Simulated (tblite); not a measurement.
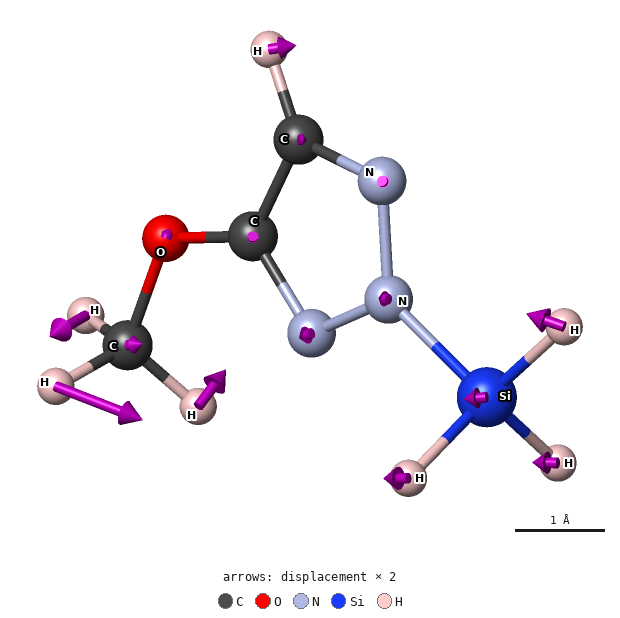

A relaxation of C$_{3}$H$_{7}$N$_{3}$OSi. The starting structure is drawn; purple arrows show the displacements, 2 times their true length. The two geometries are superimposed by the best rigid fit.

A ball-and-stick model, seen from a free direction.

The calculation used GFN2-xTB geometry optimisation, gas phase (tblite). 

Which element moves most?

Answer. Hydrogen: up to 0.57 Å, against 0.14 Å for silicon.

What happened in the run?

Answer. The atom that moves furthest after the best rigid fit is an H atom (0.57 Å). Largest moves by element: H 0.57 Å, Si 0.14 Å, C 0.10 Å, N 0.10 Å, O 0.06 Å. Near-neighbour distances that change, for instance: C–O 1.380 → 1.335 Å, C–C 1.372 → 1.417 Å, C–H 1.130 → 1.088 Å, C–N 1.353 → 1.314 Å. Among the angles between lasting bonds that change: C–O–C 122.1° → 114.8°, N–Si–H 109.1° → 103.1°, H–C–H 113.9° → 108.6°. After 74 geometry steps the energy has fallen by 9.71 kcal/mol. Cost: 0.47 s on 1 thread of Arm Neoverse V1, on a shared host.
